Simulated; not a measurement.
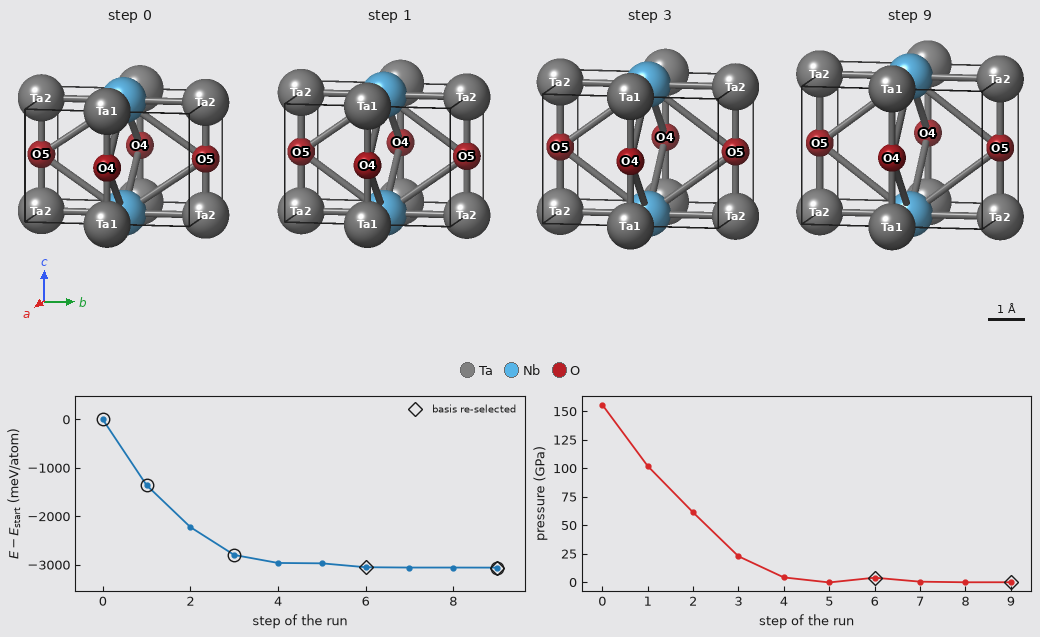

Frames of a relaxation of crystalline Ta2NbO2 (a generated structure, set up in P4/mmm) (coarse preliminary run), marked on the history of the run. Style: ball-and-stick. Shown: the cell of the calculation, slightly off an axis.

Theory: DFT PBE, scalar-relativistic, plane waves, PAW.

The input:
```yaml
crystal:
  lattice:
    - [4.70025406, 0.0, 0.0]
    - [0.0, 4.70025406, 0.0]
    - [0.0, 0.0, 3.19374559]
  atoms:
    - { symbol: Ta, position: [0.0, 0.5, 0.0] }
    - { symbol: Ta, position: [0.5, 0.0, 0.0] }
    - { symbol: Nb, position: [0.5, 0.5, 0.0] }
    - { symbol: O, position: [0.0, 0.5, 0.5] }
    - { symbol: O, position: [0.5, 0.0, 0.5] }
basis:
  ecutwfc: 420
kpoints:
  mp_grid: { grid: [4, 4, 6] }
hamiltonian:
  xc: pbe
scf:
  occupations: { method: gaussian, width: 0.1 }
  lower_state_search: "off"
output:
  forces: true
  stress: true
  eigenvalues: true
relax:
  adjacent_minimum: "off"
  f_tol: 0.04
  max_steps: 70
  cell: { stress_tol: 0.4 }
```

Command:
```bash
dft run input.yaml --threads 1 --pin off --max-ram 2560MiB --backend cpu --events-out ev --progress --plain --runs-dir out
```

Question: Describe the path.

Answer: No atom moves by more than 0.005 Å relative to the cell. The drawn cell changes as follows: a = b 4.700 → 5.162 Å (+9.8 %), c 3.194 → 3.904 Å (+22.2 %); the volume changes by +47.4 %. Some distances before and after: Ta1–Ta1 3.194 → 3.904 Å, Nb3–Nb3 3.194 → 3.904 Å, Nb3–O4 2.841 → 3.236 Å, Ta1–O4 1.597 → 1.952 Å. The space group stays P4/mmm (No. 123). The energy falls by 3057 meV per atom in 7 accepted moves (9 points after the start). All forces vanish by symmetry, so only the cell relaxes. Pressure: 155.88 GPa at the start and 0.01 GPa at the end. At 2 points the geometry stayed and the basis and grid were re-selected for the new cell (energy shift of 80.2 meV per atom at most each time). Energy changes below include the shifts from bases selected anew. From step 0 to 1: volume +6.5 %, energy −1356 meV per atom. From step 1 to 3: volume +22.6 %, energy −1439 meV per atom. From step 3 to 9: volume +13.0 %, energy −262 meV per atom.

```tsv
step	E − E(0), meV/atom	pressure, GPa	volume, Å³/atom	note
0	0.00	155.88	14.111	
1	-1356.48	102.07	15.024	
2	-2221.36	61.36	16.127	
3	-2795.91	22.82	18.418	
4	-2961.25	4.24	19.679	
5	-2968.96	-0.17	20.036	
6	-3049.19	4.00	20.036	same geometry, new basis
7	-3056.02	0.50	20.715	
8	-3055.96	-0.02	20.805	
9	-3057.50	0.01	20.805	same geometry, new basis
```

Timing: the PBE cell relaxation behind this (5 atoms in its input) took 38 s of wall time on one thread of Intel Xeon Platinum 8223CL (Skylake/Cascade Lake), with a peak memory of 0.45 GiB. The host was shared, and the program was a development build.
